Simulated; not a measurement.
System: Y2Zn2As3, space group C2/m (No. 12), 14 atoms in the cell.

Space group C2/m (No. 12). a = 15.702 Å, b = 4.167 Å, c = 11.626 Å, α = 90.00°, β = 126.52°, γ = 90.00°
```json
{"atom": "Y", "site": "4i", "symmetry": "m", "x": "0.2667", "y": "0.0000", "z": "0.6643"}
{"atom": "Y", "site": "4i", "symmetry": "m", "x": "0.8939", "y": "0.5000", "z": "0.0502"}
{"atom": "Zn", "site": "4i", "symmetry": "m", "x": "0.0401", "y": "0.0000", "z": "0.3143"}
{"atom": "Zn", "site": "4i", "symmetry": "m", "x": "0.9102", "y": "0.5000", "z": "0.3471"}
{"atom": "As", "site": "4i", "symmetry": "m", "x": "0.5774", "y": "0.5000", "z": "0.1249"}
{"atom": "As", "site": "4i", "symmetry": "m", "x": "0.1534", "y": "0.0000", "z": "0.8003"}
{"atom": "As", "site": "4i", "symmetry": "m", "x": "0.8871", "y": "0.5000", "z": "0.5401"}
```

Computed with an electronic-structure code: DFT with r2SCAN, PAW plane waves, no spin polarisation, 8×4×3 k mesh, 500 eV cutoff, Fermi-Dirac smearing of 0.1 eV.

Predict the main features of the band structure. The path is C2–Y2–Γ–M2–D.

A metal: 2 bands cross the Fermi level along this path. The last band that the electron count would fill rises to 0.27 eV above the Fermi level between C2 and Y2, leaving holes there, and the next band dips to 0.27 eV below it between Y2 and Γ, holding electrons: an overlap of 0.53 eV. At M2 the nearest levels lie 0.60 eV below and 0.18 eV above the Fermi level.

The structure was built from a prototype or by substitution, so it need not be a known phase. The atoms aren't at rest in this cell (largest force 2.2 eV/Å), so the relaxed material can differ.

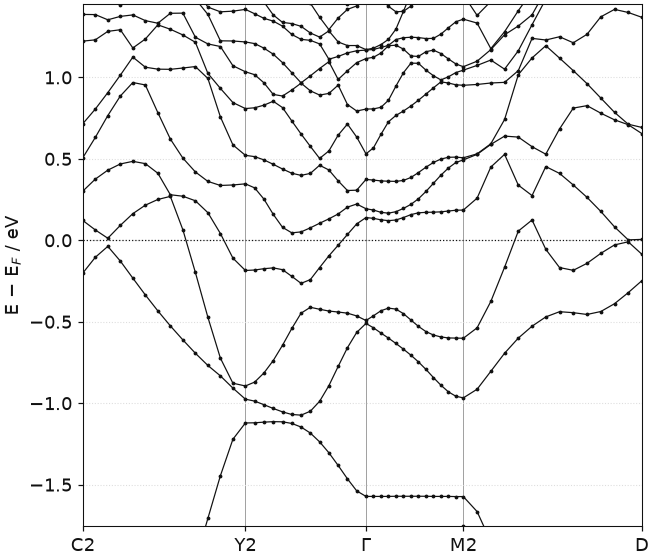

Band structure. Energies are counted from the Fermi level.

The run behind this (14 atoms in its input) took 6.2 min of wall time on one thread (processor not recorded). The program was a development build.
